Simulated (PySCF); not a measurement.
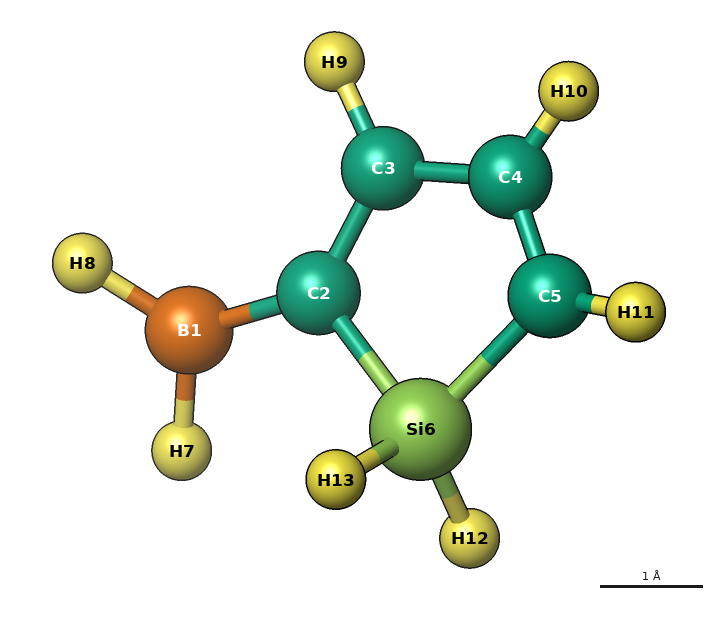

The atoms are numbered. Geometry: a frame of a GFN2-xTB molecular-dynamics simulation, not a minimum.

Give these bond angles: B1–C2–Si6, C2–B1–H7, C2–B1–H8, C2–C3–C4, C2–C3–H9, C2–Si6–H12, C3–C4–H10, C4–C3–H9, C4–C5–H11, C5–C4–H10, C5–Si6–H12, Si6–C5–H11.

```csv
angle,degrees
B1–C2–Si6,120.5
C2–B1–H7,117.5
C2–B1–H8,123.2
C2–C3–C4,114.7
C2–C3–H9,123.9
C2–Si6–H12,115.9
C3–C4–H10,122.2
C4–C3–H9,121.2
C4–C5–H11,124.8
C5–C4–H10,119.2
C5–Si6–H12,116.3
Si6–C5–H11,125.5
```

Timing: the PBE0/pcSseg-1 NMR shielding run behind this (13 atoms in its input) needed 32 s on one thread (processor not recorded).
